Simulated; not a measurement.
# Molecular dynamics, with input and output: SiNH₇ (part 1 of 4)

- system: SiNH₇
- method: RKS B3LYP-D4/6-31G*

It belongs to a series of runs on one base structure; here: dynamics from the highest image of the converged band. Figures and captions count atoms from 1; the log counts them from 0 in places.

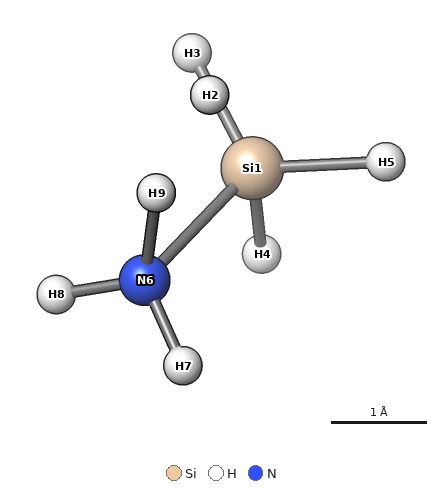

Figure 1. The starting structure (ball-and-stick view, seen at a tilt; atoms are numbered from 1 in the order of the input). Bond lengths as drawn: H–N 1.02 to 1.20 Å, H–Si 1.48 to 1.51 Å and N–Si 1.91 Å.

**The input**
```yaml
crystal:
  periodic: [false, false, false]
  atoms:
    - { symbol: Si, position_ang: [-0.289886, 0.033469, -0.109079] }
    - { symbol: H, position_ang: [-0.025743, -0.973082, 1.544011] }
    - { symbol: H, position_ang: [0.906165, 0.797959, 0.312473] }
    - { symbol: H, position_ang: [-0.859221, 0.905281, -1.207407] }
    - { symbol: H, position_ang: [-0.112542, -1.269308, -0.791201] }
    - { symbol: "N", position_ang: [-1.827236, 0.171323, 1.010417] }
    - { symbol: H, position_ang: [-2.690934, -0.239419, 0.64902] }
    - { symbol: H, position_ang: [-2.026669, 1.104841, 1.376806] }
    - { symbol: H, position_ang: [-1.106634, -0.531065, 1.67026] }
basis:
  gaussian: { orbitals: "6-31G*" }
hamiltonian:
  xc: b3lyp
  dispersion: d4
md:
  timestep: 0.5
  n_steps: 200
  ensemble: nve
  temperature: 100.0
  initial_velocities: maxwell_boltzmann
  seed: 8870
```

Command:
```bash
dft run input.yaml --threads 1 --pin off --max-ram 2048MiB --backend cpu --events-out ev --progress --plain --runs-dir out
```

**Log**
```
Engine: dft, x86_64-unknown-linux-gnu
Functional definition: B3LYP
  parameter a0 = 0.2
  parameter ax = 0.72
  parameter ac = 0.81
  exchange = (1 - a0 - ax)*slater_x + ax*b88_x + a0*exact_x
  correlation = (1 - ac)*vwn_rpa_c + ac*lyp_c
574 factors; integrals over basis functions are off by at most 6.2e-4 eV
mean field evaluation 1: about -9475.5931 eV, gradient 4.4e1 eV
mean field evaluation 2: about -9471.1143 eV, gradient 6.2e1 eV
mean field evaluation 4: about -9479.3289 eV, gradient 8.5e-1 eV
mean field evaluation 8: about -9479.3322 eV, gradient 5.8e-3 eV
mean field -9479.33216361 eV, -348.3590316905 hartree, gradient 1.5e-5 eV, S^2 0.000000; 0 other end points of the search recorded, 0 dependent functions left out
the calculation of the forces begins
reference -9479.33237035 eV, -348.3590392883 hartree; 14, 14 occupied and 34, 34 virtual orbitals, 574 factors
md step     0: t =     0.00 fs  T =   100.0 K  F+E_penalty+E_count = -9479.54513891 eV  E_kin = 0.090482 eV  conserved = -9479.45465691 eV  (21 SCF iters)
these checks for a lower state are left out or cut short: starts, cluster_reference, orbital_swaps, neighbouring_geometries, increment
574 factors; integrals over basis functions are off by at most 6.3e-4 eV
mean field evaluation 16: about -9479.3286 eV, gradient 3.1e-2 eV
mean field -9479.32856122 eV, -348.3588993052 hartree, gradient 3.4e-5 eV, S^2 0.000000; 0 other end points of the search recorded, 0 dependent functions left out
the calculation of the forces begins
reference -9479.32876807 eV, -348.3589069069 hartree; 14, 14 occupied and 34, 34 virtual orbitals, 574 factors
md step     1: t =     0.50 fs  T =    96.2 K  F+E_penalty+E_count = -9479.54158230 eV  E_kin = 0.087026 eV  conserved = -9479.45455581 eV  (22 SCF iters)
[... from here on the SCF iterations and repeated set-up lines of each step are left out, up to the last step ...]
md step     2: t =     1.00 fs  T =    86.2 K  F+E_penalty+E_count = -9479.53239148 eV  E_kin = 0.078032 eV  conserved = -9479.45435924 eV  (22 SCF iters)
md step     3: t =     1.50 fs  T =    73.4 K  F+E_penalty+E_count = -9479.52055816 eV  E_kin = 0.066415 eV  conserved = -9479.45414313 eV  (21 SCF iters)
md step     4: t =     2.00 fs  T =    61.3 K  F+E_penalty+E_count = -9479.50943754 eV  E_kin = 0.055464 eV  conserved = -9479.45397363 eV  (20 SCF iters)
md step     5: t =     2.50 fs  T =    52.8 K  F+E_penalty+E_count = -9479.50169021 eV  E_kin = 0.047797 eV  conserved = -9479.45389313 eV  (20 SCF iters)
md step     6: t =     3.00 fs  T =    49.4 K  F+E_penalty+E_count = -9479.49858888 eV  E_kin = 0.044672 eV  conserved = -9479.45391645 eV  (20 SCF iters)
md step     7: t =     3.50 fs  T =    50.6 K  F+E_penalty+E_count = -9479.49977279 eV  E_kin = 0.045742 eV  conserved = -9479.45403097 eV  (20 SCF iters)
md step     8: t =     4.00 fs  T =    54.4 K  F+E_penalty+E_count = -9479.50345739 eV  E_kin = 0.049260 eV  conserved = -9479.45419759 eV  (20 SCF iters)
md step     9: t =     4.50 fs  T =    58.3 K  F+E_penalty+E_count = -9479.50707230 eV  E_kin = 0.052717 eV  conserved = -9479.45435551 eV  (22 SCF iters)
md step    10: t =     5.00 fs  T =    59.5 K  F+E_penalty+E_count = -9479.50823422 eV  E_kin = 0.053799 eV  conserved = -9479.45443565 eV  (22 SCF iters)
md step    11: t =     5.50 fs  T =    56.8 K  F+E_penalty+E_count = -9479.50581629 eV  E_kin = 0.051427 eV  conserved = -9479.45438906 eV  (22 SCF iters)
md step    12: t =     6.00 fs  T =    51.3 K  F+E_penalty+E_count = -9479.50066455 eV  E_kin = 0.046441 eV  conserved = -9479.45422312 eV  (22 SCF iters)
md step    13: t =     6.50 fs  T =    45.8 K  F+E_penalty+E_count = -9479.49542487 eV  E_kin = 0.041405 eV  conserved = -9479.45401952 eV  (22 SCF iters)
md step    14: t =     7.00 fs  T =    43.5 K  F+E_penalty+E_count = -9479.49326059 eV  E_kin = 0.039360 eV  conserved = -9479.45390038 eV  (20 SCF iters)
md step    15: t =     7.50 fs  T =    46.5 K  F+E_penalty+E_count = -9479.49600768 eV  E_kin = 0.042060 eV  conserved = -9479.45394731 eV  (20 SCF iters)
md step    16: t =     8.00 fs  T =    54.0 K  F+E_penalty+E_count = -9479.50296386 eV  E_kin = 0.048827 eV  conserved = -9479.45413669 eV  (22 SCF iters)
md step    17: t =     8.50 fs  T =    62.9 K  F+E_penalty+E_count = -9479.51124459 eV  E_kin = 0.056890 eV  conserved = -9479.45435435 eV  (22 SCF iters)
md step    18: t =     9.00 fs  T =    69.6 K  F+E_penalty+E_count = -9479.51749190 eV  E_kin = 0.063015 eV  conserved = -9479.45447687 eV  (22 SCF iters)
md step    19: t =     9.50 fs  T =    72.2 K  F+E_penalty+E_count = -9479.51975192 eV  E_kin = 0.065305 eV  conserved = -9479.45444658 eV  (22 SCF iters)
md step    20: t =    10.00 fs  T =    70.9 K  F+E_penalty+E_count = -9479.51840427 eV  E_kin = 0.064117 eV  conserved = -9479.45428687 eV  (22 SCF iters)
md step    21: t =    10.50 fs  T =    68.3 K  F+E_penalty+E_count = -9479.51585648 eV  E_kin = 0.061785 eV  conserved = -9479.45407153 eV  (22 SCF iters)
md step    22: t =    11.00 fs  T =    68.0 K  F+E_penalty+E_count = -9479.51543861 eV  E_kin = 0.061557 eV  conserved = -9479.45388117 eV  (22 SCF iters)
md step    23: t =    11.50 fs  T =    73.4 K  F+E_penalty+E_count = -9479.52014867 eV  E_kin = 0.066375 eV  conserved = -9479.45377374 eV  (22 SCF iters)
md step    24: t =    12.00 fs  T =    86.1 K  F+E_penalty+E_count = -9479.53171963 eV  E_kin = 0.077945 eV  conserved = -9479.45377419 eV  (22 SCF iters)
md step    25: t =    12.50 fs  T =   106.5 K  F+E_penalty+E_count = -9479.55019992 eV  E_kin = 0.096324 eV  conserved = -9479.45387594 eV  (22 SCF iters)
md step    26: t =    13.00 fs  T =   132.6 K  F+E_penalty+E_count = -9479.57404154 eV  E_kin = 0.119994 eV  conserved = -9479.45404768 eV  (22 SCF iters)
md step    27: t =    13.50 fs  T =   161.8 K  F+E_penalty+E_count = -9479.60059992 eV  E_kin = 0.146360 eV  conserved = -9479.45423956 eV  (22 SCF iters)
md step    28: t =    14.00 fs  T =   190.7 K  F+E_penalty+E_count = -9479.62693855 eV  E_kin = 0.172548 eV  conserved = -9479.45439080 eV  (22 SCF iters)
md step    29: t =    14.50 fs  T =   217.0 K  F+E_penalty+E_count = -9479.65080615 eV  E_kin = 0.196368 eV  conserved = -9479.45443817 eV  (22 SCF iters, 3 dispersion substeps)
md step    30: t =    15.00 fs  T =   240.1 K  F+E_penalty+E_count = -9479.67157155 eV  E_kin = 0.217224 eV  conserved = -9479.45434792 eV  (22 SCF iters, 3 dispersion substeps)
md step    31: t =    15.50 fs  T =   261.5 K  F+E_penalty+E_count = -9479.69071724 eV  E_kin = 0.236577 eV  conserved = -9479.45414014 eV  (22 SCF iters, 3 dispersion substeps)
md step    32: t =    16.00 fs  T =   284.7 K  F+E_penalty+E_count = -9479.71145979 eV  E_kin = 0.257557 eV  conserved = -9479.45390248 eV  (22 SCF iters, 3 dispersion substeps)
md step    33: t =    16.50 fs  T =   313.4 K  F+E_penalty+E_count = -9479.73737011 eV  E_kin = 0.283612 eV  conserved = -9479.45375775 eV  (22 SCF iters, 3 dispersion substeps)
md step    34: t =    17.00 fs  T =   350.1 K  F+E_penalty+E_count = -9479.77059501 eV  E_kin = 0.316809 eV  conserved = -9479.45378620 eV  (22 SCF iters, 3 dispersion substeps)
md step    35: t =    17.50 fs  T =   394.4 K  F+E_penalty+E_count = -9479.81085894 eV  E_kin = 0.356888 eV  conserved = -9479.45397096 eV  (21 SCF iters, 3 dispersion substeps)
md step    36: t =    18.00 fs  T =   443.9 K  F+E_penalty+E_count = -9479.85590053 eV  E_kin = 0.401686 eV  conserved = -9479.45421474 eV  (21 SCF iters, 3 dispersion substeps)
md step    37: t =    18.50 fs  T =   495.4 K  F+E_penalty+E_count = -9479.90269793 eV  E_kin = 0.448286 eV  conserved = -9479.45441214 eV  (21 SCF iters, 3 dispersion substeps)
md step    38: t =    19.00 fs  T =   546.1 K  F+E_penalty+E_count = -9479.94861792 eV  E_kin = 0.494108 eV  conserved = -9479.45450975 eV  (22 SCF iters, 3 dispersion substeps)
md step    39: t =    19.50 fs  T =   594.2 K  F+E_penalty+E_count = -9479.99220281 eV  E_kin = 0.537679 eV  conserved = -9479.45452416 eV  (22 SCF iters, 3 dispersion substeps)
md step    40: t =    20.00 fs  T =   639.6 K  F+E_penalty+E_count = -9480.03322786 eV  E_kin = 0.578712 eV  conserved = -9479.45451585 eV  (21 SCF iters, 3 dispersion substeps)
md step    41: t =    20.50 fs  T =   682.4 K  F+E_penalty+E_count = -9480.07199325 eV  E_kin = 0.617447 eV  conserved = -9479.45454621 eV  (22 SCF iters, 3 dispersion substeps)
md step    42: t =    21.00 fs  T =   722.5 K  F+E_penalty+E_count = -9480.10841014 eV  E_kin = 0.653761 eV  conserved = -9479.45464963 eV  (22 SCF iters, 3 dispersion substeps)
md step    43: t =    21.50 fs  T =   758.8 K  F+E_penalty+E_count = -9480.14141808 eV  E_kin = 0.686593 eV  conserved = -9479.45482464 eV  (22 SCF iters, 3 dispersion substeps)
md step    44: t =    22.00 fs  T =   789.0 K  F+E_penalty+E_count = -9480.16896396 eV  E_kin = 0.713933 eV  conserved = -9479.45503104 eV  (22 SCF iters, 3 dispersion substeps)
md step    45: t =    22.50 fs  T =   810.5 K  F+E_penalty+E_count = -9480.18857864 eV  E_kin = 0.733380 eV  conserved = -9479.45519819 eV  (22 SCF iters, 3 dispersion substeps)
md step    46: t =    23.00 fs  T =   821.4 K  F+E_penalty+E_count = -9480.19842251 eV  E_kin = 0.743179 eV  conserved = -9479.45524340 eV  (22 SCF iters, 3 dispersion substeps)
md step    47: t =    23.50 fs  T =   821.6 K  F+E_penalty+E_count = -9480.19852188 eV  E_kin = 0.743426 eV  conserved = -9479.45509628 eV  (22 SCF iters, 3 dispersion substeps)
md step    48: t =    24.00 fs  T =   814.6 K  F+E_penalty+E_count = -9480.19179363 eV  E_kin = 0.737060 eV  conserved = -9479.45473400 eV  (22 SCF iters, 3 dispersion substeps)
md step    49: t =    24.50 fs  T =   806.9 K  F+E_penalty+E_count = -9480.18431654 eV  E_kin = 0.730098 eV  conserved = -9479.45421833 eV  (22 SCF iters, 3 dispersion substeps)
md step    50: t =    25.00 fs  T =   807.5 K  F+E_penalty+E_count = -9480.18432219 eV  E_kin = 0.730616 eV  conserved = -9479.45370581 eV  (21 SCF iters, 3 dispersion substeps)
md step    51: t =    25.50 fs  T =   824.9 K  F+E_penalty+E_count = -9480.19978289 eV  E_kin = 0.746377 eV  conserved = -9479.45340540 eV  (21 SCF iters, 3 dispersion substeps)
md step    52: t =    26.00 fs  T =   864.0 K  F+E_penalty+E_count = -9480.23526266 eV  E_kin = 0.781781 eV  conserved = -9479.45348121 eV  (22 SCF iters, 3 dispersion substeps)
md step    53: t =    26.50 fs  T =   923.4 K  F+E_penalty+E_count = -9480.28947870 eV  E_kin = 0.835527 eV  conserved = -9479.45395145 eV  (21 SCF iters, 3 dispersion substeps)
md step    54: t =    27.00 fs  T =   995.1 K  F+E_penalty+E_count = -9480.35505611 eV  E_kin = 0.900396 eV  conserved = -9479.45465978 eV  (21 SCF iters, 3 dispersion substeps)
md step    55: t =    27.50 fs  T =  1067.1 K  F+E_penalty+E_count = -9480.42088260 eV  E_kin = 0.965529 eV  conserved = -9479.45535405 eV  (22 SCF iters, 3 dispersion substeps)
md step    56: t =    28.00 fs  T =  1127.4 K  F+E_penalty+E_count = -9480.47591283 eV  E_kin = 1.020094 eV  conserved = -9479.45581915 eV  (22 SCF iters, 3 dispersion substeps)
md step    57: t =    28.50 fs  T =  1167.7 K  F+E_penalty+E_count = -9480.51248833 eV  E_kin = 1.056523 eV  conserved = -9479.45596576 eV  (22 SCF iters, 3 dispersion substeps)
md step    58: t =    29.00 fs  T =  1184.8 K  F+E_penalty+E_count = -9480.52781831 eV  E_kin = 1.071986 eV  conserved = -9479.45583193 eV  (22 SCF iters, 3 dispersion substeps)
md step    59: t =    29.50 fs  T =  1180.3 K  F+E_penalty+E_count = -9480.52352321 eV  E_kin = 1.067997 eV  conserved = -9479.45552593 eV  (22 SCF iters, 3 dispersion substeps)
md step    60: t =    30.00 fs  T =  1159.2 K  F+E_penalty+E_count = -9480.50404691 eV  E_kin = 1.048884 eV  conserved = -9479.45516244 eV  (22 SCF iters, 3 dispersion substeps)
md step    61: t =    30.50 fs  T =  1127.4 K  F+E_penalty+E_count = -9480.47488953 eV  E_kin = 1.020064 eV  conserved = -9479.45482592 eV  (22 SCF iters, 3 dispersion substeps)
md step    62: t =    31.00 fs  T =  1090.5 K  F+E_penalty+E_count = -9480.44125461 eV  E_kin = 0.986692 eV  conserved = -9479.45456233 eV  (22 SCF iters, 3 dispersion substeps)
md step    63: t =    31.50 fs  T =  1053.1 K  F+E_penalty+E_count = -9480.40727977 eV  E_kin = 0.952894 eV  conserved = -9479.45438540 eV  (22 SCF iters, 3 dispersion substeps)
md step    64: t =    32.00 fs  T =  1018.4 K  F+E_penalty+E_count = -9480.37577068 eV  E_kin = 0.921483 eV  conserved = -9479.45428731 eV  (22 SCF iters, 3 dispersion substeps)
md step    65: t =    32.50 fs  T =   988.1 K  F+E_penalty+E_count = -9480.34830239 eV  E_kin = 0.894059 eV  conserved = -9479.45424314 eV  (22 SCF iters, 3 dispersion substeps)
md step    66: t =    33.00 fs  T =   963.1 K  F+E_penalty+E_count = -9480.32561151 eV  E_kin = 0.871398 eV  conserved = -9479.45421377 eV  (22 SCF iters, 3 dispersion substeps)
md step    67: t =    33.50 fs  T =   943.9 K  F+E_penalty+E_count = -9480.30822069 eV  E_kin = 0.854068 eV  conserved = -9479.45415310 eV  (22 SCF iters, 3 dispersion substeps)
md step    68: t =    34.00 fs  T =   931.8 K  F+E_penalty+E_count = -9480.29714747 eV  E_kin = 0.843118 eV  conserved = -9479.45402902 eV  (22 SCF iters, 3 dispersion substeps)
md step    69: t =    34.50 fs  T =   928.9 K  F+E_penalty+E_count = -9480.29436266 eV  E_kin = 0.840508 eV  conserved = -9479.45385436 eV  (22 SCF iters, 3 dispersion substeps)
md step    70: t =    35.00 fs  T =   938.1 K  F+E_penalty+E_count = -9480.30255247 eV  E_kin = 0.848849 eV  conserved = -9479.45370345 eV  (22 SCF iters, 3 dispersion substeps)
md step    71: t =    35.50 fs  T =   961.8 K  F+E_penalty+E_count = -9480.32396689 eV  E_kin = 0.870278 eV  conserved = -9479.45368843 eV  (22 SCF iters, 3 dispersion substeps)
md step    72: t =    36.00 fs  T =  1000.0 K  F+E_penalty+E_count = -9480.35875215 eV  E_kin = 0.904860 eV  conserved = -9479.45389229 eV  (22 SCF iters, 3 dispersion substeps)
md step    73: t =    36.50 fs  T =  1049.3 K  F+E_penalty+E_count = -9480.40376383 eV  E_kin = 0.949458 eV  conserved = -9479.45430582 eV  (22 SCF iters, 3 dispersion substeps)
md step    74: t =    37.00 fs  T =  1102.9 K  F+E_penalty+E_count = -9480.45276160 eV  E_kin = 0.997935 eV  conserved = -9479.45482611 eV  (22 SCF iters, 3 dispersion substeps)
md step    75: t =    37.50 fs  T =  1152.4 K  F+E_penalty+E_count = -9480.49800558 eV  E_kin = 1.042692 eV  conserved = -9479.45531408 eV  (22 SCF iters, 3 dispersion substeps)
md step    76: t =    38.00 fs  T =  1190.0 K  F+E_penalty+E_count = -9480.53242025 eV  E_kin = 1.076767 eV  conserved = -9479.45565332 eV  (22 SCF iters, 3 dispersion substeps)
md step    77: t =    38.50 fs  T =  1210.9 K  F+E_penalty+E_count = -9480.55143969 eV  E_kin = 1.095673 eV  conserved = -9479.45576632 eV  (22 SCF iters, 3 dispersion substeps)
md step    78: t =    39.00 fs  T =  1214.2 K  F+E_penalty+E_count = -9480.55423148 eV  E_kin = 1.098629 eV  conserved = -9479.45560234 eV  (22 SCF iters, 3 dispersion substeps)
md step    79: t =    39.50 fs  T =  1203.8 K  F+E_penalty+E_count = -9480.54440383 eV  E_kin = 1.089261 eV  conserved = -9479.45514311 eV  (22 SCF iters, 3 dispersion substeps)
md step    80: t =    40.00 fs  T =  1188.8 K  F+E_penalty+E_count = -9480.53007810 eV  E_kin = 1.075627 eV  conserved = -9479.45445140 eV  (22 SCF iters, 3 dispersion substeps)
md step    81: t =    40.50 fs  T =  1181.4 K  F+E_penalty+E_count = -9480.52269239 eV  E_kin = 1.068977 eV  conserved = -9479.45371573 eV  (22 SCF iters, 3 dispersion substeps)
md step    82: t =    41.00 fs  T =  1194.4 K  F+E_penalty+E_count = -9480.53397303 eV  E_kin = 1.080750 eV  conserved = -9479.45322298 eV  (22 SCF iters, 3 dispersion substeps)
md step    83: t =    41.50 fs  T =  1236.0 K  F+E_penalty+E_count = -9480.57160305 eV  E_kin = 1.118384 eV  conserved = -9479.45321857 eV  (22 SCF iters, 3 dispersion substeps)
md step    84: t =    42.00 fs  T =  1306.2 K  F+E_penalty+E_count = -9480.63563963 eV  E_kin = 1.181900 eV  conserved = -9479.45373928 eV  (22 SCF iters, 3 dispersion substeps)
md step    85: t =    42.50 fs  T =  1396.4 K  F+E_penalty+E_count = -9480.71804166 eV  E_kin = 1.263475 eV  conserved = -9479.45456685 eV  (22 SCF iters, 3 dispersion substeps)
md step    86: t =    43.00 fs  T =  1492.6 K  F+E_penalty+E_count = -9480.80593351 eV  E_kin = 1.350578 eV  conserved = -9479.45535592 eV  (22 SCF iters, 3 dispersion substeps)
md step    87: t =    43.50 fs  T =  1581.5 K  F+E_penalty+E_count = -9480.88676240 eV  E_kin = 1.430929 eV  conserved = -9479.45583378 eV  (22 SCF iters, 3 dispersion substeps)
md step    88: t =    44.00 fs  T =  1653.9 K  F+E_penalty+E_count = -9480.95244976 eV  E_kin = 1.496523 eV  conserved = -9479.45592629 eV  (22 SCF iters, 3 dispersion substeps)
md step    89: t =    44.50 fs  T =  1707.4 K  F+E_penalty+E_count = -9481.00064569 eV  E_kin = 1.544898 eV  conserved = -9479.45574782 eV  (22 SCF iters, 3 dispersion substeps)
md step    90: t =    45.00 fs  T =  1743.6 K  F+E_penalty+E_count = -9481.03316648 eV  E_kin = 1.577676 eV  conserved = -9479.45549017 eV  (22 SCF iters, 3 dispersion substeps)
md step    91: t =    45.50 fs  T =  1766.0 K  F+E_penalty+E_count = -9481.05323727 eV  E_kin = 1.597949 eV  conserved = -9479.45528802 eV  (22 SCF iters, 3 dispersion substeps)
md step    92: t =    46.00 fs  T =  1777.5 K  F+E_penalty+E_count = -9481.06349647 eV  E_kin = 1.608341 eV  conserved = -9479.45515512 eV  (22 SCF iters, 3 dispersion substeps)
md step    93: t =    46.50 fs  T =  1780.1 K  F+E_penalty+E_count = -9481.06572871 eV  E_kin = 1.610706 eV  conserved = -9479.45502251 eV  (22 SCF iters, 3 dispersion substeps)
md step    94: t =    47.00 fs  T =  1776.0 K  F+E_penalty+E_count = -9481.06182634 eV  E_kin = 1.607002 eV  conserved = -9479.45482411 eV  (22 SCF iters, 3 dispersion substeps)
md step    95: t =    47.50 fs  T =  1768.5 K  F+E_penalty+E_count = -9481.05472791 eV  E_kin = 1.600171 eV  conserved = -9479.45455680 eV  (22 SCF iters, 3 dispersion substeps)
md step    96: t =    48.00 fs  T =  1761.9 K  F+E_penalty+E_count = -9481.04845339 eV  E_kin = 1.594178 eV  conserved = -9479.45427573 eV  (22 SCF iters, 3 dispersion substeps)
md step    97: t =    48.50 fs  T =  1760.8 K  F+E_penalty+E_count = -9481.04727395 eV  E_kin = 1.593222 eV  conserved = -9479.45405160 eV  (22 SCF iters, 3 dispersion substeps)
md step    98: t =    49.00 fs  T =  1769.1 K  F+E_penalty+E_count = -9481.05463082 eV  E_kin = 1.600698 eV  conserved = -9479.45393262 eV  (22 SCF iters, 3 dispersion substeps)
md step    99: t =    49.50 fs  T =  1788.7 K  F+E_penalty+E_count = -9481.07237015 eV  E_kin = 1.618436 eV  conserved = -9479.45393429 eV  (22 SCF iters, 3 dispersion substeps)
md step   100: t =    50.00 fs  T =  1819.6 K  F+E_penalty+E_count = -9481.10046669 eV  E_kin = 1.646416 eV  conserved = -9479.45405051 eV  (22 SCF iters, 3 dispersion substeps)
md step   101: t =    50.50 fs  T =  1859.8 K  F+E_penalty+E_count = -9481.13709187 eV  E_kin = 1.682824 eV  conserved = -9479.45426773 eV  (22 SCF iters, 3 dispersion substeps)
```

Run time: the B3LYP-D4/6-31G* dynamics run behind this (9 atoms in its input) took 1.8 min on one thread of AMD EPYC 9R45 (Zen 5), with a peak memory of 0.11 GiB. The host was shared, and the program was a development build.
